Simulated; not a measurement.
**Simulated STM of Hf(0001)-c(4x2)-Sb, hcp site**

Wanted: filled- and empty-state images of Hf(0001)-c(4x2)-Sb, hcp site.

Main program and level: unnamed code; plane-wave DFT, PBE-D3(BJ), built-in PAW, in the first sound run; inputs show where later runs differ.

### 1. Set-up

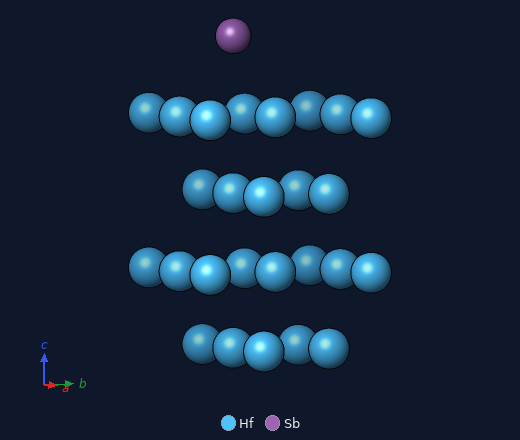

The cell as given, from the side, with the c axis up (hafnium blue, antimony purple). Some periodic images of atoms are drawn too.

The cell holds 17 atoms: 16 Hf and 1 Sb. Its edges and angles: a = 6.400 Å, b = 5.543 Å, c = 27.209 Å, α = 90.0°, β = 90.0°, γ = 90.0°. Vacuum lies along c.

### 2. Relaxation

The structure is relaxed first, because levels and dipoles at a surface follow the positions of the outer atoms.

input.yaml

```yaml
crystal:
  lattice:
    - [6.4, 0.0, 0.0]
    - [0.0, 5.5425625842, 0.0]
    - [0.0, 0.0, 27.2090637575]
  atoms:
    - { symbol: Hf, position: [0.0, 0.33333333, 0.3123959014] }
    - { symbol: Hf, position: [0.25, 0.83333333, 0.3123959014] }
    - { symbol: Hf, position: [0.5, 0.33333333, 0.3123959014] }
    - { symbol: Hf, position: [0.75, 0.83333333, 0.3123959014] }
    - { symbol: Hf, position: [0.0, 0.0, 0.4054237256] }
    - { symbol: Hf, position: [0.25, 0.5, 0.4054237256] }
    - { symbol: Hf, position: [0.5, 0.0, 0.4054237256] }
    - { symbol: Hf, position: [0.75, 0.5, 0.4054237256] }
    - { symbol: Hf, position: [0.0, 0.33333333, 0.4984515499] }
    - { symbol: Hf, position: [0.25, 0.83333333, 0.4984515499] }
    - { symbol: Hf, position: [0.5, 0.33333333, 0.4984515499] }
    - { symbol: Hf, position: [0.75, 0.83333333, 0.4984515499] }
    - { symbol: Hf, position: [0.0, 0.0, 0.5914793741] }
    - { symbol: Hf, position: [0.25, 0.5, 0.5914793741] }
    - { symbol: Hf, position: [0.5, 0.0, 0.5914793741] }
    - { symbol: Hf, position: [0.75, 0.5, 0.5914793741] }
    - { symbol: Sb, position: [0.5, 0.3333333333, 0.6876040986] }
kpoints:
  mp_grid: { grid: [5, 5, 1] }
hamiltonian:
  xc: pbe
  dispersion: d3bj
scf:
  occupations: { method: fermi_dirac, width: 0.1 }
  convergence: { dr2_threshold: 1.0e-08 }
efield:
  axis: 3
  dipole_correction: true
  ramp_position: 0.97
  ramp_width: 0.06
relax:
  f_tol: 0.015
  max_steps: 90
  constraints: [{ sites: [0, 1, 2, 3, 4, 5, 6, 7] }]
output:
  write_potential: true
  write_density: true
  volumetric_format: npy
```

On the command line:

```
$ dft run input.yaml --threads 4 --pin off --max-ram 6144MiB --backend cpu --events-out ev --progress --plain --runs-dir out
```

Numbers of over 12 decimals in the logs are rounded to 6 here.

Log:

```text
Engine: dft, x86_64-unknown-linux-gnu
Pseudopotentials: kind: paw
Pseudopotential: Hf, paw, valence charge 26, recommended cutoff 420 eV (normal), Hf.paw
Pseudopotential: Sb, paw, valence charge 15, recommended cutoff 420 eV (normal), Sb.paw
Functional definition: PBE
  parameter kappa = 0.804
  parameter beta = 0.066725
  exchange = pbe_x(kappa = kappa, mu = beta*pi^2/3)
  correlation = pbe_c(beta = beta)
Crystal: 17 atoms, lattice volume = 965.171 Å³
Basis set: ecut = 420 eV, 18901 PW (Γ), exchange–correlation on 90×80×384 points (8 copies of the dense FFT grid, shifted against one another)
Bands: 259, of which v1, the nominal top of the filled ones, is band 216 counted from 1 (215 counted from 0)
Symmetry: 2 space group operations
Space group: Pm (ITA 6), of the structure as read, at distance tolerance 9.9e-5 Å
k-points: 9 of 25 (time reversal used)
Non-local potential: Hf, projectors of the file, l = 0: 3, l = 1: 2, l = 2: 2, l = 3: 3
Non-local potential: Sb, projectors of the file, l = 0: 2, l = 1: 2, l = 2: 2, l = 3: 2
PAW form: soft (Blöchl's): semilocal exchange-correlation on the pseudo side does not see the compensation charge
PAW one-centre angular grid: Hf, 590 points (default); XC on 64 Gauss nodes
PAW one-centre angular grid: Sb, 590 points (default); XC on 64 Gauss nodes
Initial density: superposition of atomic densities (neutral atoms: chi_scale 0, normalization atom), corrected by the library's trained network
Initial wavefunctions: pseudopotential atomic-orbital guess
Functional: x = pbe(κ = 0.804, μ = 0.219515), c = pbe(β = 0.066725)
SCF iter   1: F=—  HF=-258025.776239 eV  |F-HF|=—  |Δ(HF+E_count)|=         —  Δρ=7.12e-3  dr2=1.23e1  ethr=1.77e-3  p=-0.130 e·Å  D=-2.43e-2 V/Å  ΔV_dip=0.66 eV  dr2_dipole=1.20e-1  V_vac-E_F(+/−)=5.14/4.48 eV  ⟨swp⟩=6.0  Hψ=7521  notcnv=0  defer=19
efield: sawtooth ramp at fractional position 0.9700 (set: `efield.ramp_position`, or a place that a band, a saddle search or an elastic batch's reference lends), width 0.0600; the density the first Hamiltonian is built on has a dipole p = -0.130 e·Å; the dipole correction subtracts the counter field D = -2.43e-2 V/Å, which shifts the + side's vacuum level by +0.66 eV against the − side's; the planar-averaged density in the ramp window peaks in size at 4.7e-5 e/Å³
preconditioner: auto → LDOS  [metal: Δε(μ)=0.017 eV  Ē_g=17.152 eV  σ=0.100 eV  W_gap=0.04  n_scr=228 (ndim 8)  ℏωp=23.9 eV  f_vac=0.545  D(μ)=21.23/eV (n_scr^D=126)  β→1.0]
SCF iter   2: F=—  HF=-258025.440072 eV  |F-HF|=—  |Δ(HF+E_count)|=   3.36e-1  Δρ=3.10e-3  dr2=1.12e0  ethr=1.77e-3  p=-0.020 e·Å  D=-3.77e-3 V/Å  ΔV_dip=0.10 eV  dr2_dipole=7.27e-2  V_vac-E_F(+/−)=4.43/4.33 eV  ⟨swp⟩=2.4  Hψ=2891  notcnv=0  defer=72
SCF iter   3: F=—  HF=-258025.383138 eV  |F-HF|=—  |Δ(HF+E_count)|=   5.69e-2  Δρ=9.83e-4  dr2=4.51e-2  ethr=2.60e-4  p=-0.070 e·Å  D=-1.32e-2 V/Å  ΔV_dip=0.36 eV  dr2_dipole=1.69e-5  V_vac-E_F(+/−)=4.73/4.37 eV  ⟨swp⟩=2.0  Hψ=3030  notcnv=0  defer=70
SCF iter   4: F=—  HF=-258025.376648 eV  |F-HF|=—  |Δ(HF+E_count)|=   6.49e-3  Δρ=2.74e-4  dr2=1.01e-3  ethr=1.05e-5  p=-0.067 e·Å  D=-1.26e-2 V/Å  ΔV_dip=0.34 eV  dr2_dipole=5.80e-5  V_vac-E_F(+/−)=4.70/4.36 eV  ⟨swp⟩=2.0  Hψ=4136  notcnv=0  defer=70
SCF iter   5: F=—  HF=-258025.376702 eV  |F-HF|=—  |Δ(HF+E_count)|=   5.42e-5  Δρ=9.32e-5  dr2=1.34e-4  ethr=2.35e-7  p=-0.066 e·Å  D=-1.23e-2 V/Å  ΔV_dip=0.33 eV  dr2_dipole=7.37e-6  V_vac-E_F(+/−)=4.69/4.36 eV  ⟨swp⟩=2.0  Hψ=4147  notcnv=0  defer=70
SCF iter   6: F=—  HF=-258025.376761 eV  |F-HF|=—  |Δ(HF+E_count)|=   5.85e-5  Δρ=3.62e-5  dr2=1.81e-5  ethr=3.10e-8  p=-0.066 e·Å  D=-1.25e-2 V/Å  ΔV_dip=0.34 eV  dr2_dipole=1.26e-6  V_vac-E_F(+/−)=4.69/4.35 eV  ⟨swp⟩=2.1  Hψ=4492  notcnv=0  defer=70
SCF iter   7: F=—  HF=-258025.376911 eV  |F-HF|=—  |Δ(HF+E_count)|=   1.50e-4  Δρ=1.44e-5  dr2=5.04e-6  ethr=4.20e-9  p=-0.066 e·Å  D=-1.25e-2 V/Å  ΔV_dip=0.34 eV  dr2_dipole=4.79e-7  V_vac-E_F(+/−)=4.69/4.35 eV  ⟨swp⟩=2.0  Hψ=4280  notcnv=0  defer=70
SCF iter   8: F=—  HF=-258025.376912 eV  |F-HF|=—  |Δ(HF+E_count)|=   8.52e-7  Δρ=5.11e-6  dr2=3.85e-7  ethr=1.17e-9  p=-0.066 e·Å  D=-1.25e-2 V/Å  ΔV_dip=0.34 eV  dr2_dipole=2.94e-9  V_vac-E_F(+/−)=4.69/4.35 eV  ⟨swp⟩=2.0  Hψ=4230  notcnv=0  defer=70
SCF iter   9: F=—  HF=-258025.376912 eV  |F-HF|=—  |Δ(HF+E_count)|=   2.36e-7  Δρ=1.93e-6  dr2=4.42e-8  ethr=8.92e-11  p=-0.066 e·Å  D=-1.25e-2 V/Å  ΔV_dip=0.34 eV  dr2_dipole=2.04e-13  V_vac-E_F(+/−)=4.69/4.35 eV  ⟨swp⟩=2.2  Hψ=4186  notcnv=0  defer=70
SCF iter  10: F=-258025.376912 eV  HF=-258025.376912 eV  |F-HF|=3.27e-8  |Δ(HF+E_count)|=   9.13e-8  Δρ=8.15e-7  dr2=7.40e-9  ethr=2.32e-12  p=-0.066 e·Å  D=-1.25e-2 V/Å  ΔV_dip=0.34 eV  dr2_dipole=4.28e-11  V_vac-E_F(+/−)=4.69/4.35 eV  ⟨swp⟩=10.9  Hψ=19962  notcnv=0
SCF 1 converged in 10 iterations: F = -258025.376912 eV  dr2 = 7.40e-9
  greatest PAW one-centre occupation: 0.999 electrons in one spin orbital (limit 2), on the Hf atom at site 2 (counted from 0), in its partial waves of l = 0
relax step   1: F+E_penalty+E_count = -258025.37691206 eV  Δ(F+E_penalty+E_count) = +0.000e0 eV  max|allowed force component| = 2.190e0 eV/Å  Δτ_max = 0.0000 Å  (10 SCF iters, accepted)
Initial density: handed on by an earlier stage of this run
Initial wavefunctions: those handed on with the density
iter 1 solved again at ethr=4.20e-4 eV; its pass at ethr=3.10e-3 eV (dr2=1.81e0 eV) is discarded
SCF iter   1: F=—  HF=-258025.920872 eV  |F-HF|=—  |Δ(HF+E_count)|=         —  Δρ=3.53e-3  dr2=1.94e0  ethr=4.20e-4  p=-0.066 e·Å  D=-1.25e-2 V/Å  ΔV_dip=0.34 eV  dr2_dipole=4.46e-1  V_vac-E_F(+/−)=4.70/4.36 eV  ⟨swp⟩=1.1  Hψ=7941  notcnv=0  defer=56
efield: sawtooth ramp at fractional position 0.9700 (set: `efield.ramp_position`, or a place that a band, a saddle search or an elastic batch's reference lends), width 0.0600; the density the first Hamiltonian is built on has a dipole p = -0.066 e·Å; the dipole correction subtracts the counter field D = -1.25e-2 V/Å, which shifts the + side's vacuum level by +0.34 eV against the − side's; the planar-averaged density in the ramp window peaks in size at 4.5e-7 e/Å³
preconditioner: auto → LDOS  [metal: Δε(μ)=0.006 eV  Ē_g=17.142 eV  σ=0.100 eV  W_gap=0.02  n_scr=228 (ndim 8)  ℏωp=23.9 eV  f_vac=0.551  D(μ)=21.71/eV (n_scr^D=130)  β→1.0]
[...]
relax step   7: F+E_penalty+E_count = -258025.99200592 eV  Δ(F+E_penalty+E_count) = -8.405e-4 eV  max|allowed force component| = 3.344e-2 eV/Å  Δτ_max = 0.0266 Å  (7 SCF iters, accepted)
SCF iter   1: F=—  HF=-258025.992241 eV  |F-HF|=—  |Δ(HF+E_count)|=         —  Δρ=2.16e-4  dr2=1.42e-3  ethr=5.27e-6  p=-0.058 e·Å  D=-1.09e-2 V/Å  ΔV_dip=0.30 eV  dr2_dipole=3.31e-8  V_vac-E_F(+/−)=4.67/4.37 eV  ⟨swp⟩=4.0  Hψ=5410  notcnv=0  defer=41
efield: sawtooth ramp at fractional position 0.9700 (set: `efield.ramp_position`, or a place that a band, a saddle search or an elastic batch's reference lends), width 0.0600; the density the first Hamiltonian is built on has a dipole p = -0.058 e·Å; the dipole correction subtracts the counter field D = -1.09e-2 V/Å, which shifts the + side's vacuum level by +0.30 eV against the − side's; the planar-averaged density in the ramp window peaks in size at 4.4e-7 e/Å³
preconditioner: auto → LDOS  [metal: Δε(μ)=0.024 eV  Ē_g=17.143 eV  σ=0.100 eV  W_gap=0.06  n_scr=228 (ndim 8)  ℏωp=23.9 eV  f_vac=0.556  D(μ)=20.71/eV (n_scr^D=118)  β→1.0]
SCF iter   2: F=—  HF=-258025.992097 eV  |F-HF|=—  |Δ(HF+E_count)|=   1.44e-4  Δρ=1.33e-4  dr2=4.01e-4  ethr=3.30e-7  p=-0.059 e·Å  D=-1.11e-2 V/Å  ΔV_dip=0.30 eV  dr2_dipole=1.96e-7  V_vac-E_F(+/−)=4.67/4.37 eV  ⟨swp⟩=2.9  Hψ=4418  notcnv=0  defer=43
SCF iter   3: F=—  HF=-258025.992054 eV  |F-HF|=—  |Δ(HF+E_count)|=   4.31e-5  Δρ=3.98e-5  dr2=3.16e-5  ethr=9.30e-8  p=-0.058 e·Å  D=-1.10e-2 V/Å  ΔV_dip=0.30 eV  dr2_dipole=5.41e-8  V_vac-E_F(+/−)=4.67/4.37 eV  ⟨swp⟩=3.0  Hψ=4081  notcnv=0  defer=43
SCF iter   4: F=—  HF=-258025.992323 eV  |F-HF|=—  |Δ(HF+E_count)|=   2.69e-4  Δρ=8.22e-6  dr2=1.18e-6  ethr=7.33e-9  p=-0.059 e·Å  D=-1.10e-2 V/Å  ΔV_dip=0.30 eV  dr2_dipole=4.93e-9  V_vac-E_F(+/−)=4.67/4.37 eV  ⟨swp⟩=2.9  Hψ=4237  notcnv=0  defer=43
SCF iter   5: F=—  HF=-258025.992323 eV  |F-HF|=—  |Δ(HF+E_count)|=   6.24e-7  Δρ=3.38e-6  dr2=2.08e-7  ethr=2.73e-10  p=-0.059 e·Å  D=-1.10e-2 V/Å  ΔV_dip=0.30 eV  dr2_dipole=1.17e-8  V_vac-E_F(+/−)=4.67/4.37 eV  ⟨swp⟩=3.0  Hψ=4325  notcnv=0  defer=43
SCF iter   6: F=—  HF=-258025.992323 eV  |F-HF|=—  |Δ(HF+E_count)|=   4.15e-8  Δρ=1.32e-6  dr2=1.51e-8  ethr=4.83e-11  p=-0.059 e·Å  D=-1.10e-2 V/Å  ΔV_dip=0.30 eV  dr2_dipole=9.35e-11  V_vac-E_F(+/−)=4.67/4.37 eV  ⟨swp⟩=3.0  Hψ=4352  notcnv=0  defer=43
SCF iter   7: F=-258025.992323 eV  HF=-258025.992323 eV  |F-HF|=8.00e-9  |Δ(HF+E_count)|=   3.51e-8  Δρ=4.29e-7  dr2=2.03e-9  ethr=2.32e-12  p=-0.059 e·Å  D=-1.10e-2 V/Å  ΔV_dip=0.30 eV  dr2_dipole=2.43e-13  V_vac-E_F(+/−)=4.67/4.37 eV  ⟨swp⟩=11.9  Hψ=20288  notcnv=0
SCF 8 converged in 7 iterations: F = -258025.992323 eV  dr2 = 2.03e-9
relax step   8: F+E_penalty+E_count = -258025.99232349 eV  Δ(F+E_penalty+E_count) = -3.176e-4 eV  max|allowed force component| = 6.630e-3 eV/Å  Δτ_max = 0.0165 Å  (7 SCF iters, accepted)
NSCF: frozen V_eff on 9 k-points
the band table was solved once a step of the walk had ended and its energy, with any forces and stress, was formed, with the checks that follow a solve (8331 applications of the Hamiltonian). They found nothing against the state; the energy, forces and stress were not computed again (output.eigenvalues in the input reference)
WARN: The output density's exchange-correlation potential varies sharply where the density is thin. Do not read a vacuum level from v_tot or v_xc, or from such a field of the output density. On a cell that repeats whose density bears no net charge and no dipole along the vacuum's axis use v_es (v_loc + v_h of the components); under efield.dipole_correction with no amplitude use v_es + v_field, which holds any externa [...]
SCF converged after 7 iterations
Free energy (F): -258025.992323 eV
Harris-Foulkes:  -258025.992323 eV  (|F-HF|=8.00e-9)
Internal energy: -258025.308537 eV  (E = F + TS)
E sigma→0 (E₀):  -258025.650430 eV
Entropy (-TS):   -0.683786 eV (-40.223 meV/atom)
Fermi energy:    5.058804 eV
Dipole field:    D = -0.010984 V/Å  (p = -0.058590 e·Å, saw-weighted, corrected)
Work function:   Φ+ = 4.6680 eV   Φ− = 4.3691 eV
Levels:          The Fermi level and band energies are counted from a zero that moves with the ramp; work functions are not
--- Per-component energies (eV) ---
  E_band       = -5841.223443
  E_kinetic    = 6981.989567
  E_local      = -910963.824592  (includes V_loc(G=0)·N_el)
  E_nonlocal   = -19548.299231
  E_hartree    = 449888.594720
  E_xc         = -4931.252687
  E_vxc        = -4342.924490  (∫ρ·V_xc dr)
  E_paw        = -115418.177114  (= ΣΔE_a)
  E_vpaw       = 22259.898670  (= ΣTr[D̂ρ^β])
  E_aug_tail   = -0.000022  (compensation charges beyond the density's cutoff)
  E_efield     = 0.000322  (sawtooth field / dipole correction)
  E_vefield    = -5.255045  (∫n·V_field dr)
  E_ewald      = 335971.366667
  E_disp       = -5.706168  (pairwise vdW)
  E_smearing   = -0.683786  (= −TS)
  E_closure    = -0.000000  (closes the sum)
  Σ components = -258025.992323   (vs F -258025.992323, Δ=0.00e0)
--- Forces (eV/Å), atoms counted from 1 ---
  atom   1  Hf     0.00000000     0.03412286     0.69670095
  atom   2  Hf     0.01608356    -0.01436102     0.69567886
  atom   3  Hf     0.00000000    -0.02630234     0.73045976
  atom   4  Hf    -0.01608356    -0.01436102     0.69567886
  atom   5  Hf     0.00000000    -0.00772976    -0.71158331
  atom   6  Hf    -0.08762003     0.04327756    -0.73400396
  atom   7  Hf     0.00000000    -0.05649373    -0.63998168
  atom   8  Hf     0.08762003     0.04327756    -0.73400396
  atom   9  Hf     0.00000000     0.00271166     0.00033586
  atom  10  Hf    -0.00259875     0.00078837     0.00098497
  atom  11  Hf     0.00000000    -0.00663028     0.00303058
  atom  12  Hf     0.00259875     0.00078837     0.00098497
  atom  13  Hf     0.00000000    -0.00461446     0.00055430
  atom  14  Hf     0.00210091     0.00240365    -0.00062798
  atom  15  Hf     0.00000000    -0.00003977     0.00057763
  atom  16  Hf    -0.00210091     0.00240365    -0.00062798
  atom  17  Sb     0.00000000     0.00076991    -0.00416053
  max |Σ_I F_I| component: 1.12e-5 eV/Å
--- Band table (eV; the first three rows and the last of 9) ---
  k-point 0: bands = [... 212 lower, 4.9436, 5.0839, 5.2293, 5.2302, 5.2976, 5.3139, 5.3945, 5.5308, ... 39 higher]
  k-point 1: bands = [... 212 lower, 5.0792, 5.0812, 5.2320, 5.2826, 5.4015, 5.4085, 5.5812, 5.6093, ... 39 higher]
  k-point 2: bands = [... 212 lower, 4.8275, 4.9566, 5.0990, 5.2345, 5.3071, 5.3479, 5.4528, 5.6491, ... 39 higher]
  k-point 8: bands = [... 212 lower, 4.4366, 4.5770, 4.6945, 4.8375, 4.8755, 4.9738, 5.3056, 5.3548, ... 39 higher]
--- Relaxed structure (8 steps of the walk, 8 accepted, 0 SCFs on fresh bases) ---
  F+E_penalty+E_count = -258025.99232349 eV   max|allowed force component| = 6.630e-3 eV/Å
  atoms:
    - { symbol: Hf, position: [0.0, 0.33333333, 0.3123959014] }
    - { symbol: Hf, position: [0.25, 0.83333333, 0.3123959014] }
    - { symbol: Hf, position: [0.5, 0.33333333, 0.3123959014] }
    - { symbol: Hf, position: [0.750000, 0.83333333, 0.3123959014] }
    - { symbol: Hf, position: [0.0, 0.0, 0.4054237256] }
    - { symbol: Hf, position: [0.25, 0.5, 0.4054237256] }
    - { symbol: Hf, position: [0.5, 0.0, 0.4054237256] }
    - { symbol: Hf, position: [0.750000, 0.5, 0.4054237256] }
    - { symbol: Hf, position: [0.0, 0.326003, 0.500614] }
    - { symbol: Hf, position: [0.244816, 0.835286, 0.500098] }
    - { symbol: Hf, position: [0.5, 0.338489, 0.499113] }
    - { symbol: Hf, position: [0.755184, 0.835286, 0.500098] }
    - { symbol: Hf, position: [0.0, -0.00320854, 0.589861] }
    - { symbol: Hf, position: [0.252261, 0.500105, 0.588473] }
    - { symbol: Hf, position: [0.5, -0.000383028, 0.587115] }
    - { symbol: Hf, position: [0.747739, 0.500105, 0.588473] }
    - { symbol: Sb, position: [0.5, 0.322285, 0.670800] }
```

Run time: 14 min. Hardware: 4 threads of Intel Xeon Platinum 8259CL at 2.50GHz (Skylake/Cascade Lake), shared host; peak memory 5.2 GiB.

Step by step:

```csv
step,energy less that of the first step (eV),largest force component (eV/Å)
1,0.0000,2.1897
2,-0.4648,1.2636
3,-0.5930,0.2154
4,-0.6054,0.1845
5,-0.6139,0.0449
6,-0.6143,0.0603
7,-0.6151,0.0334
8,-0.6154,0.0066
```

The run keeps the 2 symmetry operations that it works with, so distortions that break them were not tested.

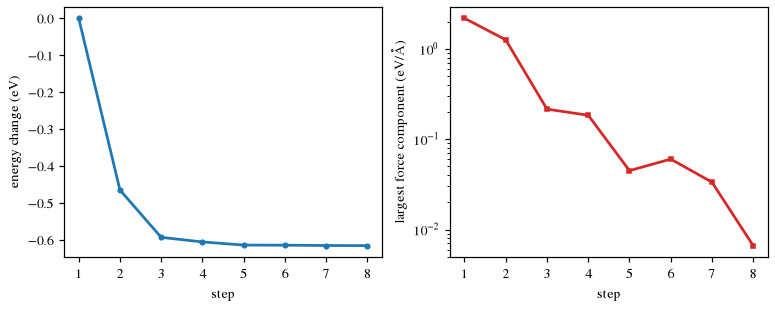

Energy and largest force along the relaxation.

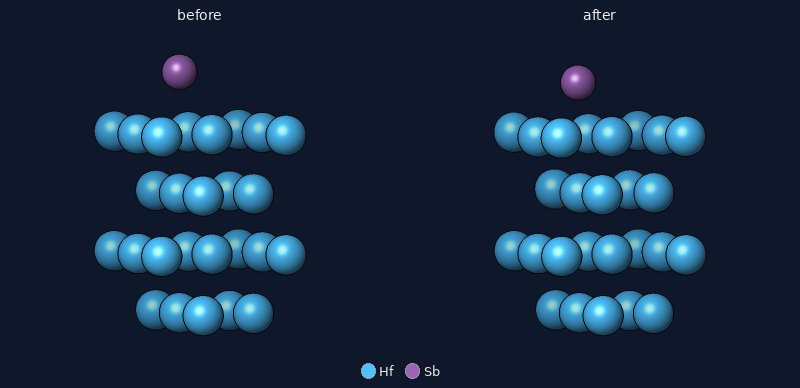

The structure before and after the relaxation, drawn at the same scale.

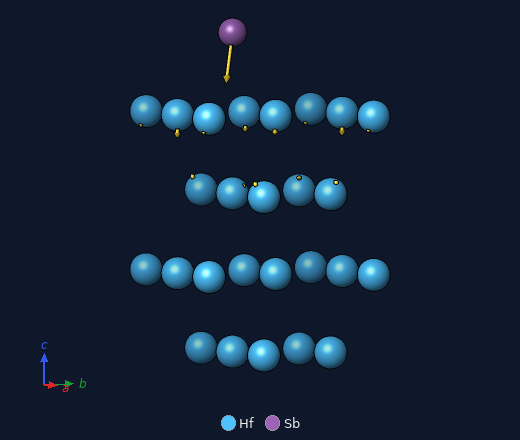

Displacements in the relaxation, exaggerated; the longest in the cell stands for 0.46 Å. Some periodic images of atoms are drawn too.

The atoms that moved most (Å):

```csv
atom,dx,dy,dz,length
Sb17,0.000,-0.061,-0.457,0.461
Hf15,0.000,-0.002,-0.119,0.119
Hf14,0.014,0.001,-0.082,0.083
Hf16,-0.014,0.001,-0.082,0.083
Hf9,0.000,-0.041,0.059,0.071
Hf10,-0.033,0.011,0.045,0.057
Hf12,0.033,0.011,0.045,0.057
Hf13,0.000,-0.018,-0.044,0.047
```

Numbers from this step:

- energy at zero smearing: -258025.6504 eV
- work function, upper face: 4.668 eV
- work function, lower face: 4.369 eV
- dipole along the normal: -0.05859 e·Å
- step between the vacuum levels: 0.2989 eV

The relaxation took 8 steps and lowered the energy by 0.62 eV; the largest force on the free atoms ends at 0.0066 eV/Å.

The work function of the upper face is 4.67 eV.

[end of part 1 of 3]

[Logs are printed without paths, hosts, clocks, repeated set-up lines and the standing remarks that a program may print on its own settings, such as how far it seeks lower states.]

[Hosts, paths, dates, database ids (printed as entryN), source tags and the programs' standing remarks are cut or masked in the printed files.]
